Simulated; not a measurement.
# C₅H₄O₂: single-point calculation

C₅H₄O₂, multiplicity 2, set up with UKS PBE0-DH/aug-cc-pVDZ.

The geometry comes from this level: PBE0-D4/def2-TZVP.

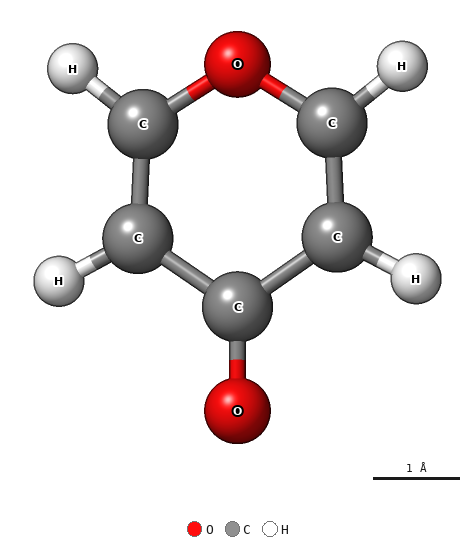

Fig. 1: The structure as given in the input (ball-and-stick view, seen at a tilt). Bond lengths as drawn: C–C 1.34 to 1.46 Å, C–H 1.08 Å and C–O 1.22 to 1.35 Å.

The input:
```yaml
crystal:
  periodic: [false, false, false]
  atoms:
    - {symbol: O, position_ang: [0.368274, -2.405258, -0.429529]}
    - {symbol: C, position_ang: [0.186668, -1.219266, -0.217743]}
    - {symbol: C, position_ang: [-0.411985, -0.697695, 1.007237]}
    - {symbol: C, position_ang: [-0.586450, 0.616768, 1.183542]}
    - {symbol: O, position_ang: [-0.236936, 1.547565, 0.276369]}
    - {symbol: C, position_ang: [0.320102, 1.122808, -0.872890]}
    - {symbol: C, position_ang: [0.543920, -0.164107, -1.161145]}
    - {symbol: H, position_ang: [-0.716776, -1.391153, 1.779983]}
    - {symbol: H, position_ang: [-1.022252, 1.071246, 2.063700]}
    - {symbol: H, position_ang: [0.559098, 1.953958, -1.523444]}
    - {symbol: H, position_ang: [0.996349, -0.434884, -2.106081]}
basis:
  gaussian: {orbitals: aug-cc-pVDZ}
magnetization: {spin_polarized: true, initial_magnetization: 1}
hamiltonian: {xc: {name: PBE0-DH}}
output: {forces: true}
```

Launch command:
```bash
dft run in.yaml --threads 4 --pin off --events-out ev --progress --plain --max-ram 10444MiB
```

The program's output:
```
Error: a molecule whose nuclei and cores have a total charge of 50 cannot have a net charge of 0 together with 1 unpaired electrons
```

What the run reported:

```json
{"quantity": "outcome", "value": "refused by the program"}
{"quantity": "hardware", "value": "4 threads of Arm Neoverse V1, 23 GiB of memory available, shared host"}
```

A setting was made wrong on purpose: the charge and multiplicity don't fit the number of electrons. The program refused the input: “a molecule whose nuclei and cores have a total charge of 50 cannot have a net charge of 0 together with 1 unpaired electrons”

Run time: the run behind this (11 atoms in its input) lasted 0.05 s of wall time on 4 threads of Arm Neoverse V1. The machine was shared, and the program was a development build.
